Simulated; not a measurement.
**What other settings do to the phonons of Al(111) slab, 5 layers**

Aim: a phonon run on Al(111) slab, 5 layers at the usual settings, then tests of other inputs against it.

Calculated with an electronic-structure code; DFT LDA, scalar-relativistic, plane waves, PAW.

**1. The starting structure**

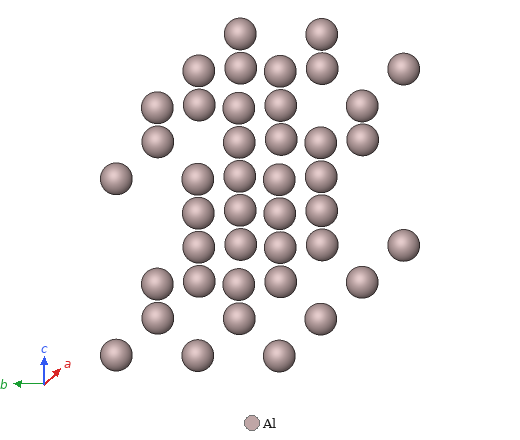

The starting structure, seen from a free direction (aluminium light grey). 3×2×1 cells are drawn. Some periodic images of atoms are drawn too.

The cell holds 5 atoms: 5 Al. Its edges and angles: a = 2.766 Å, b = 2.766 Å, c = 42.460 Å, α = 90.0°, β = 90.0°, γ = 120.0°. Vacuum lies along c.

**2. Linear response at the zone centre**

The cell comes from relaxations at this level that are not shown. The zone centre comes first: it holds the modes that light can see, as far as symmetry allows. No field response is asked, since the mesh shows no gap.

input.yaml reads:

```yaml
crystal:
  lattice:
    - [2.7659423349, 2.795e-06, 0.0]
    - [-1.382973588, 2.3953749299, 0.0]
    - [0.0, 0.0, 42.460003127]
  atoms:
    - { symbol: Al, position: [0.0, 0.0, 0.1523886527] }
    - { symbol: Al, position: [0.3333333333, 0.6666666667, 0.2077724959] }
    - { symbol: Al, position: [0.6666666667, 0.3333333333, 0.262953113] }
    - { symbol: Al, position: [0.0, 0.0, 0.3181337301] }
    - { symbol: Al, position: [0.3333333333, 0.6666666667, 0.3735175733] }
  periodic: [true, true, false]
kpoints:
  mp_grid: { grid: [12, 12, 1] }
hamiltonian:
  xc: lda
scf:
  occupations: { method: methfessel_paxton, width: 0.15 }
output:
  eigenvalues: true
phonons:
  method: dfpt
```

Run with:

```console
> dft run input.yaml --threads 8 --pin off --max-ram 14336MiB --backend cpu --events-out ev --progress --plain --runs-dir out
```

Numbers of over 12 decimals in the logs are rounded to 6 here.

Log:

```text
Warning: crystal.symmetry: narrowed to the stabiliser of the run's FFT grids — unitary ops 12 → 6. A phonons.method: dfpt run fills in the rows of the dynamical matrix that it does not solve by its symmetry operations, which is exact only for operations that map its FFT grids onto themselves: filled in by any other, the frequencies could depend on the order in which like atoms are typed, or, by more than the grids' own error, on where the crystal sits among the grids' points. Excluded: 6 operations. The run can therefore solve more perturbations, solve them on more k-points, or both, and cost more. [rest of the remark cut]
Engine: dft, x86_64-unknown-linux-gnu
Pseudopotentials: kind: paw
Pseudopotential: Al, paw, valence charge 3, recommended cutoff 420 eV (normal), Al.paw
Functional definition: SPW92
  exchange = slater_x
  correlation = pw_c
Crystal: 5 atoms, lattice volume = 281.318 Å³
Basis set: ecut = 420 eV, 5493 PW (Γ), exchange–correlation on 40×40×576 points (8 copies of the dense FFT grid, shifted against one another)
Bands: 13, of which v1, the nominal top of the filled ones, is band 8 counted from 1 (7 counted from 0)
Symmetry: 12 space group operations
k-points: 43 of 144 (irreducible under 2 space group operations, time reversal used)
Non-local potential: Al, projectors of the file, l = 0: 2, l = 1: 2, l = 2: 1
PAW form: soft (Blöchl's): semilocal exchange-correlation on the pseudo side does not see the compensation charge
PAW frozen core: Al, regenerated for the run's functional, and the local potential with it (the file was generated under x = pbe(κ = 0.804, μ = 0.219515), c = pbe(β = 0.066725))
PAW one-centre angular grid: Al, 110 points (default); XC on 64 Gauss nodes
Initial density: superposition of atomic densities (neutral atoms: chi_scale 0, normalization atom), corrected by the library's trained network
Initial wavefunctions: pseudopotential atomic-orbital guess
Functional: x = slater, c = lda
SCF iter   1: F=—  HF=-2563.620648 eV  |F-HF|=—  |Δ(HF+E_count)|=         —  Δρ=2.47e-3  dr2=2.33e-1  ethr=1.77e-3  ⟨swp⟩=11.5  Hψ=6005  notcnv=0
preconditioner: auto → LDOS  [metal: Δε(μ)=0.093 eV  Ē_g=7.025 eV  σ=0.150 eV  W_gap=0.49  n_scr=22 (ndim 8)  ℏωp=8.6 eV  f_vac=0.652  D(μ)=1.99/eV (n_scr^D=14)  β→1.0]
SCF iter   2: F=—  HF=-2563.607245 eV  |F-HF|=—  |Δ(HF+E_count)|=   1.34e-2  S|Δr|=    0.00e0  Δρ=8.47e-4  dr2=2.81e-2  ethr=1.56e-3  ⟨swp⟩=1.3  Hψ=947  notcnv=0  defer=15
SCF iter   3: F=—  HF=-2563.605631 eV  |F-HF|=—  |Δ(HF+E_count)|=   1.61e-3  S|Δr|=    0.00e0  Δρ=3.28e-4  dr2=3.55e-3  ethr=1.88e-4  ⟨swp⟩=2.5  Hψ=817  notcnv=0  defer=15
SCF iter   4: F=—  HF=-2563.605367 eV  |F-HF|=—  |Δ(HF+E_count)|=   2.64e-4  S|Δr|=    0.00e0  Δρ=6.82e-5  dr2=1.44e-4  ethr=2.37e-5  ⟨swp⟩=2.3  Hψ=819  notcnv=0  defer=15
SCF iter   5: F=—  HF=-2563.605377 eV  |F-HF|=—  |Δ(HF+E_count)|=   9.10e-6  S|Δr|=    0.00e0  Δρ=2.12e-5  dr2=4.14e-6  ethr=9.57e-7  ⟨swp⟩=2.7  Hψ=928  notcnv=0  defer=15
SCF iter   6: F=—  HF=-2563.605378 eV  |F-HF|=—  |Δ(HF+E_count)|=   1.82e-6  S|Δr|=    0.00e0  Δρ=4.65e-6  dr2=2.95e-7  ethr=2.76e-8  ⟨swp⟩=3.2  Hψ=1072  notcnv=0  defer=15
SCF iter   7: F=—  HF=-2563.605400 eV  |F-HF|=—  |Δ(HF+E_count)|=   2.19e-5  S|Δr|=    0.00e0  Δρ=1.01e-6  dr2=7.02e-9  ethr=1.97e-9  ⟨swp⟩=2.9  Hψ=962  notcnv=0  defer=15
SCF iter   8: F=—  HF=-2563.605400 eV  |F-HF|=—  |Δ(HF+E_count)|=   1.78e-8  S|Δr|=    0.00e0  Δρ=1.50e-7  dr2=1.35e-10  ethr=4.68e-11  ⟨swp⟩=3.3  Hψ=1175  notcnv=0  defer=15
SCF iter   9: F=-2563.605400 eV  HF=-2563.605400 eV  |F-HF|=5.32e-11  |Δ(HF+E_count)|=   1.46e-9  S|Δr|=    0.00e0  Δρ=2.03e-8  dr2=2.22e-12  ethr=1.00e-12  ⟨swp⟩=18.3  Hψ=5385  notcnv=0
SCF 1 converged in 9 iterations: F = -2563.605400 eV  dr2 = 2.22e-12
  greatest PAW one-centre occupation: 0.471 electrons in one spin orbital (limit 2), on the Al atom at site 4 (counted from 0), in its partial waves of l = 0
DFPT response loops at Γ: preconditioner auto → none (partly filled bands, converged f_vac=0.653); β = 0.50; Broyden in place of MSR1
SCF converged after 9 iterations
Stability not checked: this state was not tested for a lower state beside it, because cold or Methfessel-Paxton smearing, or corrected tetrahedra, fill the levels in a way that the test cannot read (fill_not_monotonic; see scf.lower_state_search)
Free energy (F): -2563.605400 eV
Harris-Foulkes:  -2563.605400 eV  (|F-HF|=5.32e-11)
Internal energy: -2563.603589 eV  (E = F + TS)
E sigma→0 (E₀):  -2563.604947 eV
Entropy (-TS):   -0.001812 eV (-0.362 meV/atom)
Fermi energy:    -4.145961 eV
--- Per-component energies (eV) ---
  E_band       = -128.818477
  E_kinetic    = 115.097477
  E_local      = -20600.449743  (includes V_loc(G=0)·N_el)
  E_nonlocal   = 55.767731
  E_hartree    = 10233.546259
  E_xc         = -196.431843
  E_vxc        = -146.083012  (∫ρ·V_xc dr)
  E_paw        = -2216.612634  (= ΣΔE_a)
  E_vpaw       = -20.243369  (= ΣTr[D̂ρ^β])
  E_aug_tail   = -0.000019  (compensation charges beyond the density's cutoff)
  E_ewald      = 10045.200602
  E_core_change = 0.278583  (= ΣΔE_core)
  E_smearing   = -0.001812  (= −TS)
  E_closure    = 0.000000  (closes the sum)
  Σ components = -2563.605400   (vs F -2563.605400, Δ=0.00e0)
--- Band table (eV; the first three rows and the last of 43) ---
  k-point 0: bands = [... 4 lower, -10.3198, -8.1770, -5.8093, -3.4357, -1.4587 (-1.4588°), -0.3519 (-0.3623°), 0.2442, 0.7210, ... 1 higher]
  k-point 1: bands = [... 4 lower, -10.1447, -8.0102, -5.6429, -3.2714, -1.2920 (-1.2920°), -0.1777 (-0.1876°), 0.4194, 0.8970, ... 1 higher]
  k-point 2: bands = [... 4 lower, -9.6224, -7.5104, -5.1479, -2.7902, -0.8157 (-0.8158°), 0.3255 (0.3176°), 0.9137, 1.3730, ... 1 higher]
  k-point 42: bands = [... 4 lower, -5.9214, -4.8331, -4.6822, -4.1799, -3.7628, -3.4683, -3.1444, -2.7129, ... 1 higher]
  ° read free of the cell's end (the report's vacuum.weakly_bound_levels)
--- Phonons (Γ-DFPT): 10 representative perturbations + reference, on 43 of 144 k-points (Σ response iterations 35) ---
  ASR residual: 1.134e-5 → 0.000e0 eV/Å²; symmetrization residual: 9.203e-6 eV/Å²
  The last average, over the group as it would stand without the narrowing to the FFT grids, took up to 2.260e-6 eV/Å² of the zone centre's force constants
  ASR residual per site (eV/Å²): 1.12e-5 1.42e-6 1.11e-5 5.82e-6 1.13e-5
  Γ frequencies (cm⁻¹): 0.00 0.00 0.00 43.29 43.29 86.27 86.27 115.09 115.09 116.14 133.02 133.02 184.98 266.06 299.89
  non-analytic LO–TO correction: not included (Born effective charges unavailable; polar crystals: no LO–TO splitting at Γ)
```

The job ended after 15 s (8 threads of Intel Xeon Platinum 8488C (Sapphire Rapids), shared host; peak memory 1.1 GiB; 95 s of CPU time).

In the SCF lines HF is the Harris–Foulkes energy and dr2 the Hartree energy of the density residual, in eV; the loop may stop once dr2 is under the threshold and the program's other checks hold. Hψ counts applications of the Hamiltonian.

Numbers from this step:

```
gap on the k-mesh                                       : 0 eV
sum-rule residual before enforcement                    : 1.13e-5 eV/Å²
point group                                             : -3m
area per atom                                           : 1.325 Å²
highest optical mode at the zone centre (no LO-TO term) : 299.9 cm⁻¹
lowest optical zone-centre mode                         : 43.29 cm⁻¹
```

Patterns of degenerate modes are one choice out of their space. Modes at Γ:

| mode | frequency (cm⁻¹) | symmetry |
| --- | --- | --- |
| 1 | 0.0 | acoustic |
| 2 | 0.0 | acoustic |
| 3 | 0.0 | acoustic |
| 4 | 43.3 | Eg |
| 5 | 43.3 | Eg |
| 6 | 86.3 | Eu |
| 7 | 86.3 | Eu |
| 8 | 115.1 | Eg |
| 9 | 115.1 | Eg |
| 10 | 116.1 | A1g |
| 11 | 133.0 | Eu |
| 12 | 133.0 | Eu |
| 13 | 185.0 | A2u |
| 14 | 266.1 | A1g |
| 15 | 299.9 | A2u |

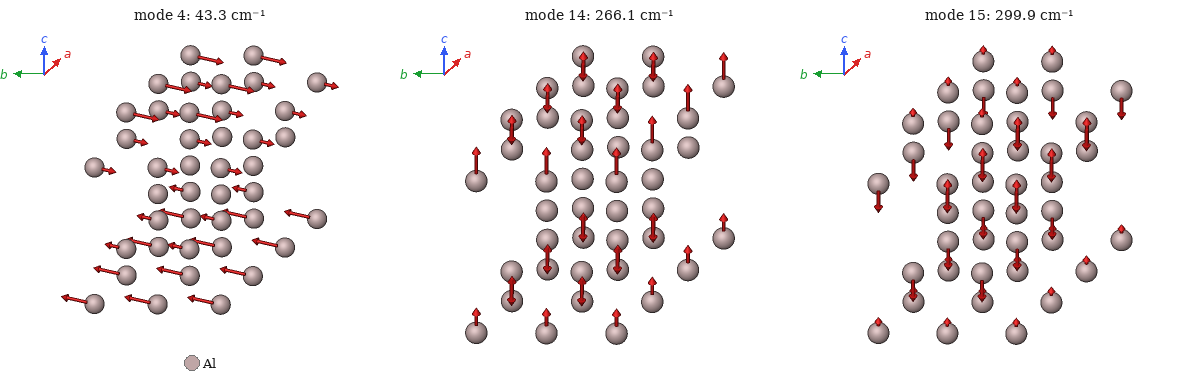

Displacement patterns of modes 4, 14 and 15 at Γ; arrows are exaggerated. 3×2×1 cells are drawn. Some periodic images of atoms are drawn too.

Before it was imposed, the acoustic sum rule was missed by 1.1e-5 eV/Å². Small misses are needed for a sound result but don't prove that mesh and cutoff are converged. The lowest optical mode is real, 43.3 cm⁻¹.

**3. Phonons on a q mesh**

Stability and thermal properties need the whole zone. Linear response on a 3×3×1 q mesh gives force constants as far as a supercell of that size would.

input.yaml, as its differences from that of step 2:

```diff
@@ -22 +22,10 @@
   method: dfpt
+  qmesh: [3, 3, 1]
+  temperatures: { t_max: 1000, t_step: 50 }
+  qpath:
+    path:
+      - [0.0, 0.0, 0.0]
+      - [0.5, 0.0, 0.0]
+      - [0.33333333, 0.33333333, 0.0]
+      - [0.0, 0.0, 0.0]
+    npoints: 10
```

Log:

```text
[...]
Crystal: 5 atoms, lattice volume = 281.318 Å³
Basis set: ecut = 420 eV, 5493 PW (Γ), exchange–correlation on 40×40×576 points (8 copies of the dense FFT grid, shifted against one another)
Bands: 13, of which v1, the nominal top of the filled ones, is band 8 counted from 1 (7 counted from 0)
Symmetry: 12 space group operations
k-points: 19 of 144 (irreducible under 6 space group operations, time reversal used)
[...]
SCF iter   1: F=—  HF=-2563.620709 eV  |F-HF|=—  |Δ(HF+E_count)|=         —  Δρ=2.47e-3  dr2=2.36e-1  ethr=1.77e-3  ⟨swp⟩=11.8  Hψ=2657  notcnv=0
[...]
SCF iter   9: F=-2563.605400 eV  HF=-2563.605400 eV  |F-HF|=3.09e-11  |Δ(HF+E_count)|=   1.57e-9  S|Δr|=    0.00e0  Δρ=1.39e-8  dr2=8.67e-13  ethr=1.00e-12  ⟨swp⟩=17.6  Hψ=2313  notcnv=0
SCF 1 converged in 9 iterations: F = -2563.605400 eV  dr2 = 8.67e-13
[...]
phonons: the bands overlap, so this run is a metal and interpolates without the dipole-dipole term. If the crystal is really an insulator or semiconductor, its LO-TO splitting is missing
NSCF: frozen V_eff on 19 k-points
[...]
DFPT response loops at q = (0, 0, 0) (fractional): preconditioner auto → none (partly filled bands, converged f_vac=0.653); β = 0.50; Broyden in place of MSR1
[...]
SCF converged after 9 iterations
[...]
Free energy (F): -2563.605400 eV
[...]
Internal energy: -2563.603589 eV  (E = F + TS)
E sigma→0 (E₀):  -2563.604947 eV
Entropy (-TS):   -0.001812 eV (-0.362 meV/atom)
Fermi energy:    -4.145961 eV
[...]
--- Band table (eV; the first three rows and the last of 19) ---
  k-point 0: bands = [... 4 lower, -10.3198, -8.1770, -5.8093, -3.4357, -1.4587 (-1.4588°), -0.3519 (-0.3623°), 0.2442, 0.7210, ... 1 higher]
  k-point 1: bands = [... 4 lower, -10.1447, -8.0102, -5.6429, -3.2714, -1.2920 (-1.2920°), -0.1777 (-0.1876°), 0.4194, 0.8970, ... 1 higher]
  k-point 2: bands = [... 4 lower, -9.6224, -7.5104, -5.1479, -2.7902, -0.8157 (-0.8158°), 0.3255 (0.3176°), 0.9137, 1.3729, ... 1 higher]
  k-point 18: bands = [... 4 lower, -6.5125, -6.5125, -5.7494, -5.7494, -5.2513, -4.5477, -3.3361, -3.3361, ... 1 higher]
  ° read free of the cell's end (the report's vacuum.weakly_bound_levels)
--- Phonons (Γ-DFPT): 10 representative perturbations + reference (Σ response iterations 35) ---
  ASR residual: 1.800e-5 → 0.000e0 eV/Å²; symmetrization residual: 6.330e-6 eV/Å²
[...]
ASR residual per site (eV/Å²): 7.40e-6 3.08e-6 9.27e-6 2.18e-6 1.80e-5
[...]
--- Phonons (arbitrary-q DFPT): 3 irreducible q on the 3×3×1 mesh ---
  q = [0.0000, 0.0000, 0.0000] (star 1, of the zone-centre solve; hermiticity 1.23e-6, symmetrization 6.17e-7, taken by the last average 2.72e-7): -0.00 -0.00 0.00 43.29 43.29 86.27 86.27 115.09 115.09 116.14 133.02 133.02 184.98 266.06 299.89
  q = [0.0000, 0.3333, 0.0000] (star 6, 15 solved perturbations in 1830 linear systems a pass and spin channel, the states on 144 of 144 k-point pairs; hermiticity 1.16e-7, symmetrization 3.08e-7, taken by the last average 5.97e-7): 116.69 129.74 146.46 149.13 161.43 164.09 179.11 193.14 207.78 247.19 276.14 283.08 291.56 302.66 318.57
[...]
sum rule: each row above includes the acoustic sum rule's correction from the zone centre's row sums; it moved no ω² by more than (0.43 cm⁻¹)²
  mesh force constants: q→R imaginary residual 1.99e-16; ASR residual 1.800e-5 → 0.000e0 eV/Å²; symmetrization residual 5.329e-15 eV/Å²
  interpolated dispersion: 31 rows × 15 modes
  density of states and harmonic sums: on the 27×27×1 q-mesh, interpolated from the force constants of a 3×3×1 supercell (no non-analytic term)
  largest difference from the sums on the solved wave vectors: F 5.46e-2 eV, S 8.22e-5 and C_V 2.77e-5 eV/K
  zero-point energy: 0.195881 eV/cell   skipped modes (ω ≤ 0): 4, of them read as no rigid motion or as one in doubt: 1 (8.230e-3 modes/cell left out, lowest -11.51 cm⁻¹)   left out of the sums: 8.23e-4 of the cell's modes: C_V's classical limit lies that fraction below 3 k_B per atom; for a crystal, a wire or a layer, F and S can be off by more, and a phonons.interpolated_qmesh denser along its periods is the remedy for the sampling
```

Elapsed: 94 s, on 8 threads; peak memory 1.6 GiB; 11 min of CPU time.

Numbers from this step:

```yaml
sum_rule_residual_before_enforcement: 1.80e-5 eV/Å²
lowest_frequency_on_the_path: -8.977 cm⁻¹
highest_frequency_on_the_path_or_at_a_solved_wavevector: 350.7 cm⁻¹
lowest_mode_on_the_q_mesh_acoustic_modes_at_gamma_apart: 43.29 cm⁻¹
```

Frequencies (cm⁻¹) solved at each irreducible wavevector; negative means imaginary. Frequencies by wavevector, by row:

| q in reciprocal lattice units | star | mode 1 | mode 2 | mode 3 | mode 4 | mode 13 | mode 14 | mode 15 |
| --- | --- | --- | --- | --- | --- | --- | --- | --- |
| 0 0 0 | 1 | 0 | 0 | 0 | 43.3 | 185 | 266.1 | 299.9 |
| 0 0.3333 0 | 6 | 116.7 | 129.7 | 146.5 | 149.1 | 291.6 | 302.7 | 318.6 |
| 0.3333 0.3333 0 | 2 | 157.6 | 157.6 | 185 | 191.7 | 306.7 | 313.1 | 313.1 |

Symmetry leaves 3 wavevectors to solve. The lowest mode among them, the acoustic zeros apart, lies at Γ and is real, 43.3 cm⁻¹. Between them the interpolated path dips to 9i cm⁻¹.

**4. Test: Raman on, field off**

The change under test: Raman on, field off. Against the base run the input also has no q mesh and a cap on SCF iterations.

input.yaml, the sections that differ from step 3:

```yaml
scf:
  occupations: { method: methfessel_paxton, width: 0.15 }
  max_iter: 100
phonons:
  method: dfpt
  raman: true
  dielectric: false
# crystal, kpoints, hamiltonian, output: as in step 3
```

Log:

```text
Error: invalid value for `phonons.raman`: set without dielectric: true under method: dfpt — Raman tensors are formed of the response to a field; remove raman, or set dielectric: true
```

The job ended after 0.02 s (8 threads; peak memory 0.044 GiB).

The input was rejected at the start.

The program's message: “Error: invalid value for `phonons.raman`: set without dielectric: true under method: dfpt — Raman tensors are formed of the response to a field; remove raman, or set dielectric: true”

The fault put into the input: Raman tensors without the field response.

(Part 1 of 2 ends here.)

[Logs are printed without paths, hosts, clocks, repeated set-up lines and the standing remarks that a program may print on its own settings, such as how far it seeks lower states.]

[Hosts, paths, dates, database ids (printed as entryN), source tags and the programs' standing remarks are cut or masked in the printed files.]
